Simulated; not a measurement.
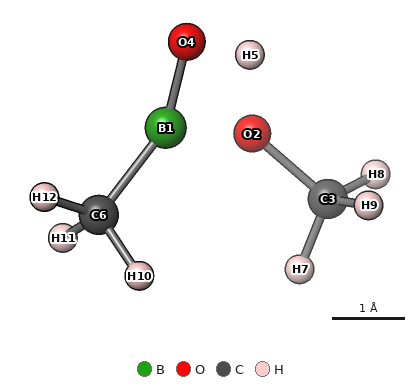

*The input geometry (ball-and-stick view, seen at a tilt; atoms are numbered from 1 in the order of the input).*

**Run report: C$_{2}$H$_{7}$BO$_{2}$, geometry relaxation**

- system: C$_{2}$H$_{7}$BO$_{2}$
- method: RKS PBE-D4/def2-SVP

The input holds or restrains some coordinates. It belongs to a series of runs on one base structure; here: pulled along the bonds that form and break, towards end A. Figures and captions count atoms from 1; the log counts them from 0 in places.

## Input
```yaml
crystal:
  periodic: [false, false, false]
  atoms:
    - { symbol: B, position_ang: [-0.9676, 0.401, 0.2981] }
    - { symbol: O, position_ang: [0.0581, 0.1868, -1.102] }
    - { symbol: C, position_ang: [1.4509, 0.0547, -1.134] }
    - { symbol: O, position_ang: [-1.4652, 1.4858, -0.1433] }
    - { symbol: H, position_ang: [-0.643, 1.2583, -1.0961] }
    - { symbol: C, position_ang: [-0.9759, -0.6554, 1.445] }
    - { symbol: H, position_ang: [1.7374, -0.9214, -0.7362] }
    - { symbol: H, position_ang: [1.7831, 0.1233, -2.1729] }
    - { symbol: H, position_ang: [1.9456, 0.8368, -0.5475] }
    - { symbol: H, position_ang: [-0.0156, -0.6898, 1.9537] }
    - { symbol: H, position_ang: [-1.1681, -1.6502, 1.0518] }
    - { symbol: H, position_ang: [-1.7396, -0.4297, 2.1833] }
basis:
  gaussian: { orbitals: def2-SVP }
hamiltonian:
  xc: pbe
  dispersion: d4
relax:
  f_tol: 0.15
  max_steps: 25
  restrain:
    - { distance: [4, 1], at: 2.27, k: 30.0 }
    - { distance: [0, 1], at: 1.5, k: 30.0 }
    - { distance: [4, 3], at: 0.97, k: 30.0 }
```

Run on 2 threads of AMD EPYC (Zen 5), 16 GiB of memory available, shared host.

Launched with:
```bash
dft run input.yaml --threads 2 --pin off --max-ram 3072MiB --backend cpu --events-out ev --progress --plain --runs-dir out
```

## What the program printed
```
The last accepted step is kept in [file] (removed where the run ends without a failure and the disk answers)
Engine: dft, x86_64-unknown-linux-gnu
Functional definition: PBE
  parameter kappa = 0.804
  parameter beta = 0.06672455060314922
  exchange = pbe_x(kappa = kappa, mu = beta*pi^2/3)
  correlation = pbe_c(beta = beta)
1162 factors; their error is unknown
mean field evaluation 1: about -6932.4226 eV, gradient 7.9e1 eV
mean field evaluation 2: about -6907.7261 eV, gradient 1.3e2 eV
mean field evaluation 4: about -6945.4869 eV, gradient 7.9e0 eV
mean field evaluation 8: about -6945.6171 eV, gradient 2.3e-1 eV
mean field evaluation 16: about -6945.5778 eV, gradient 1.7e-4 eV
mean field -6945.57781775 eV, -255.2452769204 hartree, gradient 6.8e-5 eV, S^2 0.000000; 0 other end points of the search recorded, 0 dependent functions left out
the calculation of the forces begins
reference -6945.57785254 eV, -255.2452781989 hartree; 20, 20 occupied and 85, 85 virtual orbitals, 1162 factors
relax step   1: F+E_penalty+E_count = -6945.76349207 eV  Δ(F+E_penalty+E_count) = +0.000e0 eV  max|allowed force component| = 1.566e0 eV/Å  E_restraint = 17.04624378 eV  max|allowed force component, restraints' pulls added| = 2.623e1 eV/Å  Δτ_max = 0.0000 Å  (28 SCF iters, accepted)
  distance H 4 - O 1 = 1.2805 Å
  distance B 0 - O 1 = 1.7488 Å
  distance H 4 - O 3 = 1.2789 Å
these checks for a lower state are left out or cut short: starts, cluster_reference, orbital_swaps, neighbouring_geometries, increment
1162 factors; their error is unknown
mean field -6945.84786806 eV, -255.2552010864 hartree, gradient 1.7e-5 eV, S^2 0.000000; 0 other end points of the search recorded, 0 dependent functions left out
[... from here on the field's lines of each further geometry are left out, up to the last ...]
relax step   2: F+E_penalty+E_count = -6946.03128837 eV  Δ(F+E_penalty+E_count) = -2.678e-1 eV  max|allowed force component| = 2.888e0 eV/Å  E_restraint = 7.74871964 eV  max|allowed force component, restraints' pulls added| = 1.760e1 eV/Å  Δτ_max = 0.1948 Å  (35 SCF iters, accepted)
relax step   3: F+E_penalty+E_count = -6946.58380981 eV  Δ(F+E_penalty+E_count) = -5.525e-1 eV  max|allowed force component| = 3.500e0 eV/Å  E_restraint = 2.19488453 eV  max|allowed force component, restraints' pulls added| = 9.894e0 eV/Å  Δτ_max = 0.1991 Å  (36 SCF iters, accepted)
relax step   4: F+E_penalty+E_count = -6947.09305574 eV  Δ(F+E_penalty+E_count) = -5.092e-1 eV  max|allowed force component| = 1.975e0 eV/Å  E_restraint = 0.15740406 eV  max|allowed force component, restraints' pulls added| = 2.389e0 eV/Å  Δτ_max = 0.1949 Å  (36 SCF iters, accepted)
relax step   5: F+E_penalty+E_count = -6947.32537558 eV  Δ(F+E_penalty+E_count) = -2.323e-1 eV  max|allowed force component| = 1.888e0 eV/Å  E_restraint = 0.06191941 eV  max|allowed force component, restraints' pulls added| = 1.639e0 eV/Å  Δτ_max = 0.1655 Å  (29 SCF iters, accepted)
relax step   6: F+E_penalty+E_count = -6947.40271096 eV  Δ(F+E_penalty+E_count) = -7.734e-2 eV  max|allowed force component| = 1.199e0 eV/Å  E_restraint = 0.04638926 eV  max|allowed force component, restraints' pulls added| = 7.643e-1 eV/Å  Δτ_max = 0.2000 Å  (35 SCF iters, accepted)
relax step   7: F+E_penalty+E_count = -6947.45278098 eV  Δ(F+E_penalty+E_count) = -5.007e-2 eV  max|allowed force component| = 1.356e0 eV/Å  E_restraint = 0.03124708 eV  max|allowed force component, restraints' pulls added| = 7.635e-1 eV/Å  Δτ_max = 0.1232 Å  (29 SCF iters, accepted)
relax step   8: F+E_penalty+E_count = -6947.51027268 eV  Δ(F+E_penalty+E_count) = -5.749e-2 eV  max|allowed force component| = 1.879e0 eV/Å  E_restraint = 0.02599275 eV  max|allowed force component, restraints' pulls added| = 1.051e0 eV/Å  Δτ_max = 0.1983 Å  (35 SCF iters, accepted)
relax step   9: F+E_penalty+E_count = -6947.60253915 eV  Δ(F+E_penalty+E_count) = -9.227e-2 eV  max|allowed force component| = 1.757e0 eV/Å  E_restraint = 0.04014244 eV  max|allowed force component, restraints' pulls added| = 6.286e-1 eV/Å  Δτ_max = 0.1519 Å  (29 SCF iters, accepted)
relax step  10: F+E_penalty+E_count = -6947.72091444 eV  Δ(F+E_penalty+E_count) = -1.184e-1 eV  max|allowed force component| = 1.353e0 eV/Å  E_restraint = 0.04423396 eV  max|allowed force component, restraints' pulls added| = 3.430e-1 eV/Å  Δτ_max = 0.2000 Å  (34 SCF iters, accepted)
relax step  11: F+E_penalty+E_count = -6947.77840440 eV  Δ(F+E_penalty+E_count) = -5.749e-2 eV  max|allowed force component| = 1.347e0 eV/Å  E_restraint = 0.05286013 eV  max|allowed force component, restraints' pulls added| = 1.182e-1 eV/Å  Δτ_max = 0.2000 Å  (34 SCF iters, accepted)
relax step  12: F+E_penalty+E_count = -6947.76050691 eV  Δ(F+E_penalty+E_count) = +1.790e-2 eV  max|allowed force component| = 1.339e0 eV/Å  E_restraint = 0.05054205 eV  max|allowed force component, restraints' pulls added| = 4.686e-1 eV/Å  Δτ_max = 0.1875 Å  (35 SCF iters, rejected (line search))
relax step  13: F+E_penalty+E_count = -6947.78747197 eV  Δ(F+E_penalty+E_count) = -9.068e-3 eV  max|allowed force component| = 1.316e0 eV/Å  E_restraint = 0.05519158 eV  max|allowed force component, restraints' pulls added| = 2.959e-1 eV/Å  Δτ_max = 0.0934 Å  (27 SCF iters, accepted)
the calculation of the forces begins
reference -6947.60187140 eV, -255.3196595203 hartree; 20, 20 occupied and 85, 85 virtual orbitals, 1162 factors
relax step  14: F+E_penalty+E_count = -6947.79124328 eV  Δ(F+E_penalty+E_count) = -3.771e-3 eV  max|allowed force component| = 1.257e0 eV/Å  E_restraint = 0.05409075 eV  max|allowed force component, restraints' pulls added| = 2.498e-2 eV/Å  Δτ_max = 0.0999 Å  (29 SCF iters, accepted)
  distance H 4 - O 1 = 2.2740 Å
  distance B 0 - O 1 = 1.4403 Å
  distance H 4 - O 3 = 0.9747 Å
1162 factors; their error is unknown
mean field evaluation 128: about -6947.6408 eV, gradient 3.6e-2 eV
```

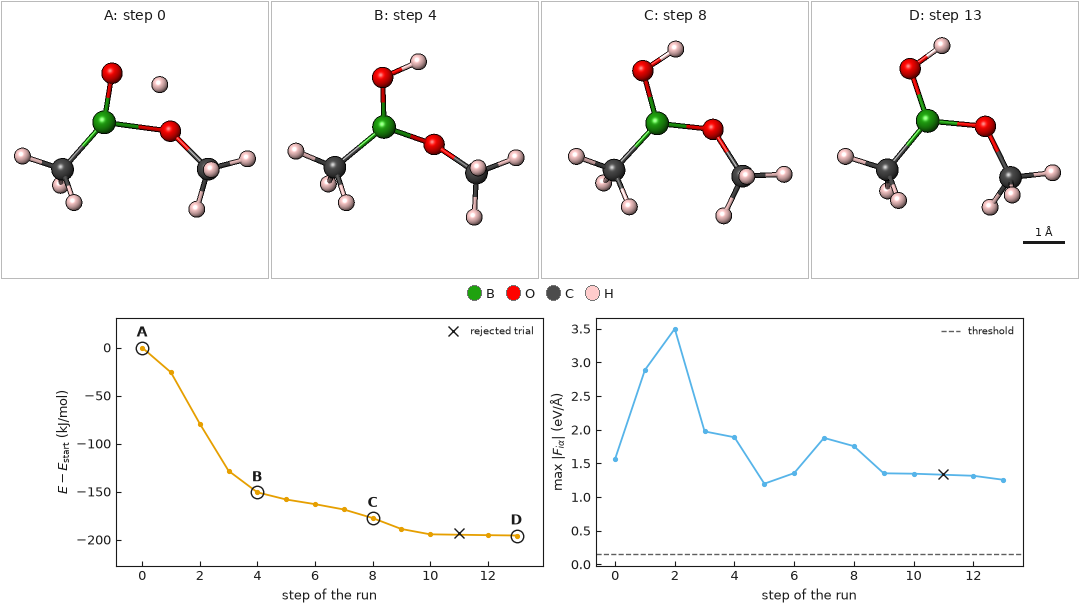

*Frames of the restrained relaxation (ball-and-stick view, seen on its broad side) above the curves, on which the letters mark them (the first geometry is step 0 here and step 1 in the log).*

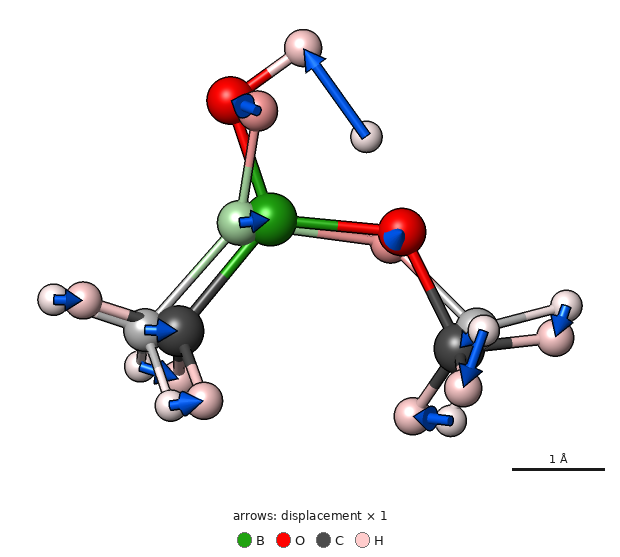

*Start (faint) and end (solid) with the displacements as blue arrows, at true length (ball-and-stick view, seen on its broad side). The two geometries are laid on each other by the best rigid fit.*

The atom that moves furthest after the best rigid fit is H5 (1.19 Å). Largest moves by element: H 1.19 Å, O 0.47 Å, C 0.37 Å, B 0.34 Å. Distances before and after: B1–O2 1.749 → 1.440 Å, O4–H5 1.279 → 0.975 Å, B1–O4 1.272 → 1.366 Å, C3–H7 1.092 → 1.113 Å. New bonds form: O4–H5 (1.28 → 0.97 Å). Among the angles that change: O4–B1–C6 146.2° → 121.9°, O2–B1–O4 93.2° → 114.0°, B1–O2–C3 127.9° → 121.6°. The energy falls by 195.6 kJ/mol in 13 geometry steps. Largest force component: 1.6 eV/Å at the start, 1.3 eV/Å at the end. The line search rejected the trial step at point 11 (counted from 0) and went back. (Atoms are counted from 1 in the order of the input.)

```
mean field -6947.60183766 eV, -255.3196582803 hartree, gradient 1.5e-5 eV, S^2 0.000000; 1 other end points of the search recorded, 0 dependent functions left out
the calculation of the forces begins
reference -6947.60187140 eV, -255.3196595203 hartree; 20, 20 occupied and 85, 85 virtual orbitals, 1162 factors
Total energy: -6947.79127702 eV, -255.3266200485 hartree
Atom 0 at    -0.779195     0.463502     0.022910 Å, force     1.254382     0.151659    -1.257190 eV/Å
Atom 1 at     0.227958     0.582909    -0.999710 Å, force    -1.135229    -0.206326     1.250029 eV/Å
Atom 2 at     1.432425    -0.152500    -0.940729 Å, force    -0.005161     0.010036    -0.008940 eV/Å
Atom 3 at    -1.861402     1.274659    -0.167070 Å, force     0.002739    -0.086459     0.112454 eV/Å
Atom 4 at    -1.707741     1.776266    -0.988498 Å, force    -0.092646     0.145089    -0.115102 eV/Å
Atom 5 at    -0.681686    -0.521479     1.245528 Å, force    -0.024981     0.011787     0.012730 eV/Å
Atom 6 at     1.276613    -1.215731    -0.652339 Å, force    -0.008884    -0.012256     0.002915 eV/Å
Atom 7 at     1.903671    -0.138248    -1.945019 Å, force     0.003891     0.005692    -0.000767 eV/Å
Atom 8 at     2.155330     0.293656    -0.220001 Å, force    -0.001356    -0.004491     0.004606 eV/Å
Atom 9 at     0.290171    -0.442537     1.775234 Å, force     0.001792     0.014386    -0.006413 eV/Å
Atom 10 at    -0.759931    -1.573334     0.895226 Å, force     0.004261    -0.017895     0.005754 eV/Å
Atom 11 at    -1.496114    -0.346962     1.974367 Å, force     0.001193    -0.011222    -0.000075 eV/Å
Dipole moment:     0.259028    -0.103152    -0.080621 e Å
```

## Trajectory as extended XYZ (Å, eV, eV/Å), 9 of the 14 frames kept, from step=1 to step=14
```
12
Properties=species:S:1:pos:R:3:forces:R:3 step=1 energy=-6945.76349
B    -0.9676    0.4010    0.2981    1.5660  -1.4140  -0.7776
O     0.0581    0.1868   -1.1020   -1.5505   0.0773   0.9225
C     1.4509    0.0547   -1.1340   -0.3023   0.1795   0.0549
O    -1.4652    1.4858   -0.1433   -0.6523   1.4542  -0.6903
H    -0.6430    1.2583   -1.0961   -0.1191  -0.2542   0.6270
C    -0.9759   -0.6554    1.4450   -0.0488   0.6012  -0.6145
H     1.7374   -0.9214   -0.7362    0.2597  -0.5617   0.2053
H     1.7831    0.1233   -2.1729    0.3283  -0.0028  -0.5257
H     1.9456    0.8368   -0.5475    0.4492   0.4079   0.3105
H    -0.0156   -0.6898    1.9537    0.6967  -0.0131   0.3170
H    -1.1681   -1.6502    1.0518   -0.1042  -0.6815  -0.3211
H    -1.7396   -0.4297    2.1833   -0.5228   0.2072   0.4920
12
Properties=species:S:1:pos:R:3:forces:R:3 step=3 energy=-6946.58381
B    -0.8610    0.3493    0.1949    2.4146  -1.4211  -2.0766
O     0.1008   -0.0592   -0.9992   -3.4996   1.4582   1.6132
C     1.4679    0.0311   -1.1191    0.2551  -0.7158   0.5042
O    -1.4347    1.5033   -0.2055   -0.1067  -0.0964   0.4064
H    -0.8872    1.5613   -1.0354   -0.4813   0.4211  -0.0974
C    -0.9746   -0.6426    1.4282   -0.2341   0.6465  -0.3847
H     1.7753   -0.9395   -0.7305    1.5045  -0.5386   0.1402
H     1.7828    0.1226   -2.1789   -0.0584   0.0084  -0.1095
H     1.9508    0.8451   -0.5419    0.0837   0.2225   0.1251
H    -0.0061   -0.6897    1.9557    0.2500  -0.0021   0.0250
H    -1.1682   -1.6587    1.0465    0.0230  -0.2020  -0.1508
H    -1.7458   -0.4229    2.1851   -0.1508   0.2194   0.0048
12
Properties=species:S:1:pos:R:3:forces:R:3 step=4 energy=-6947.09306
B    -0.7965    0.3106    0.1302    0.9706  -0.5205  -1.3462
O     0.0875   -0.1599   -0.9477   -1.9752   1.3147   1.0437
C     1.4639   -0.0001   -1.0980    0.2663  -0.5260   0.1569
O    -1.4355    1.4967   -0.1822    0.6644  -0.5994   0.0179
H    -0.9906    1.7265   -1.0413   -0.5713   0.0799   0.4522
C    -0.9738   -0.6284    1.4107   -0.0162   0.2939  -0.2957
H     1.8520   -0.9583   -0.7260    1.1335  -0.1747   0.0289
H     1.7680    0.1214   -2.1696   -0.2734  -0.0882   0.1741
H     1.9405    0.8453   -0.5413   -0.2624  -0.0506   0.0802
H    -0.0029   -0.6879    1.9496    0.0527   0.0040  -0.0583
H    -1.1652   -1.6581    1.0420    0.0447  -0.0218  -0.0399
H    -1.7473   -0.4077    2.1734   -0.0337   0.2889  -0.2140
12
Properties=species:S:1:pos:R:3:forces:R:3 step=6 energy=-6947.40271
B    -0.7324    0.2681    0.0837    0.1802  -0.9518  -1.1986
O     0.0881   -0.1118   -1.0428   -0.7368   0.6350   1.0971
C     1.4895   -0.0140   -1.0688    0.2280  -0.2679  -0.0897
O    -1.4691    1.4014   -0.0925    0.0753   0.0391   0.2588
H    -1.1752    1.7754   -0.9413   -0.0998   0.2438  -0.2708
C    -0.9574   -0.6504    1.3483    0.3763   0.1763   0.2180
H     1.9941   -0.8913   -0.5918   -0.0521   0.0763   0.0741
H     1.8300    0.0001   -2.1321   -0.0611   0.0419   0.1632
H     1.8711    0.9126   -0.5772    0.0055  -0.0391  -0.0420
H     0.0464   -0.8697    1.7820   -0.1340  -0.0591   0.1358
H    -1.3938   -1.6449    1.0996    0.0520   0.1925  -0.1512
H    -1.5912   -0.1752    2.1328    0.1663  -0.0871  -0.1948
12
Properties=species:S:1:pos:R:3:forces:R:3 step=7 energy=-6947.45278
B    -0.7669    0.2620    0.0444    0.4477  -0.0113  -1.3559
O     0.0715   -0.0318   -1.1074   -0.8098   0.5444   1.3433
C     1.4821   -0.0245   -1.0415    0.1108  -0.4098  -0.0883
O    -1.5225    1.4123   -0.0856    0.2346  -0.7672   0.3890
H    -1.2634    1.8016   -0.9358   -0.0179   0.2714  -0.3593
C    -0.9078   -0.6533    1.3224    0.3393   0.0782   0.0445
H     1.9092   -0.9139   -0.5053   -0.1460   0.1367  -0.0265
H     1.8888   -0.0554   -2.0835   -0.1174   0.0388   0.2526
H     1.8808    0.8893   -0.5443    0.0208   0.0218  -0.0362
H     0.1083   -0.8921    1.7217   -0.2046   0.0060   0.0175
H    -1.3805   -1.6366    1.0932    0.0548   0.1785  -0.0869
H    -1.4997   -0.1573    2.1216    0.0878  -0.0875  -0.0940
12
Properties=species:S:1:pos:R:3:forces:R:3 step=9 energy=-6947.60254
B    -0.7899    0.3506   -0.0019    0.5030   0.3163  -1.4545
O     0.0689    0.2264   -1.1650   -0.0039   0.1203   1.7565
C     1.4642   -0.0911   -0.9666   -0.4384  -0.3130  -0.0607
O    -1.7097    1.3841   -0.0923    0.4389  -0.6982   0.0431
H    -1.5287    1.8444   -0.9349   -0.0848   0.0830  -0.0365
C    -0.7701   -0.6045    1.2552    0.1084   0.0088  -0.0092
H     1.6330   -1.0690   -0.4177   -0.1920   0.5074  -0.3004
H     1.9517   -0.1713   -1.9694   -0.1868  -0.0115   0.2447
H     1.9912    0.7178   -0.3998   -0.1183  -0.1530  -0.0894
H     0.2605   -0.7768    1.6461   -0.1942   0.0387  -0.0407
H    -1.1678   -1.6103    0.9714    0.0667   0.1974   0.0433
H    -1.4032   -0.2001    2.0747    0.1014  -0.0962  -0.0961
12
Properties=species:S:1:pos:R:3:forces:R:3 step=11 energy=-6947.77840
B    -0.7870    0.4402    0.0119    1.2291   0.2413  -1.2984
O     0.2081    0.5403   -1.0255   -1.1143  -0.1469   1.3472
C     1.4489   -0.1244   -0.9239    0.0748  -0.0382  -0.0885
O    -1.8538    1.2761   -0.1659   -0.0039  -0.1389   0.1343
H    -1.6944    1.7863   -0.9808   -0.0826   0.1239  -0.1181
C    -0.6968   -0.5471    1.2324   -0.0327  -0.0083   0.0226
H     1.3605   -1.1569   -0.5151   -0.0088   0.0324  -0.0254
H     1.8916   -0.1954   -1.9404    0.0009  -0.0184   0.0398
H     2.1694    0.4370   -0.2828   -0.0526  -0.0261  -0.0139
H     0.3187   -0.5988    1.6767   -0.0359   0.0126  -0.0113
H    -0.9448   -1.5741    0.8853    0.0212  -0.0281   0.0330
H    -1.4204   -0.2831    2.0281    0.0048  -0.0053  -0.0212
12
Properties=species:S:1:pos:R:3:forces:R:3 step=12 energy=-6947.76051 accepted=F
B    -0.7728    0.4823    0.0293    1.1837   0.2720  -1.3259
O     0.2628    0.6579   -0.9631   -0.9548  -0.6132   1.3392
C     1.4379   -0.1464   -0.9297    0.1128   0.0043   0.2869
O    -1.8924    1.2399   -0.1891    0.1620  -0.1098   0.1511
H    -1.7457    1.7533   -1.0045   -0.0876   0.1281  -0.1148
C    -0.6745   -0.5161    1.2412   -0.0432  -0.2201   0.1794
H     1.2411   -1.2180   -0.6378    0.0180   0.4686  -0.0941
H     1.8823   -0.1542   -1.9484   -0.0132   0.0256   0.0675
H     2.2161    0.2674   -0.2182   -0.4124  -0.1843  -0.3247
H     0.3144   -0.4573    1.7591   -0.2495  -0.0344  -0.1081
H    -0.7835   -1.5725    0.8741    0.0573   0.3221   0.1377
H    -1.4856   -0.3362    1.9870    0.2271  -0.0591  -0.1942
12
Properties=species:S:1:pos:R:3:forces:R:3 step=14 energy=-6947.79124
B    -0.7792    0.4635    0.0229    1.2544   0.1517  -1.2572
O     0.2280    0.5829   -0.9997   -1.1352  -0.2063   1.2500
C     1.4324   -0.1525   -0.9407   -0.0052   0.0100  -0.0089
O    -1.8614    1.2747   -0.1671    0.0027  -0.0865   0.1125
H    -1.7077    1.7763   -0.9885   -0.0926   0.1451  -0.1151
C    -0.6817   -0.5215    1.2455   -0.0250   0.0118   0.0127
H     1.2766   -1.2157   -0.6523   -0.0089  -0.0123   0.0029
H     1.9037   -0.1382   -1.9450    0.0039   0.0057  -0.0008
H     2.1553    0.2937   -0.2200   -0.0014  -0.0045   0.0046
H     0.2902   -0.4425    1.7752    0.0018   0.0144  -0.0064
H    -0.7599   -1.5733    0.8952    0.0043  -0.0179   0.0058
H    -1.4961   -0.3470    1.9744    0.0012  -0.0112  -0.0001
```

## Results in brief

| quantity | value |
| --- | --- |
| outcome | converged under the restraints of the input |
| total energy | −6947.7913 eV |
| mean-field energy | −6947.6019 eV |
| largest force (length of the vector) at the end, held atoms and coordinates included | 1.782 eV/Å |
| wall time | 10 s (CPU time 19 s) |
| peak memory | 0.15 GiB |
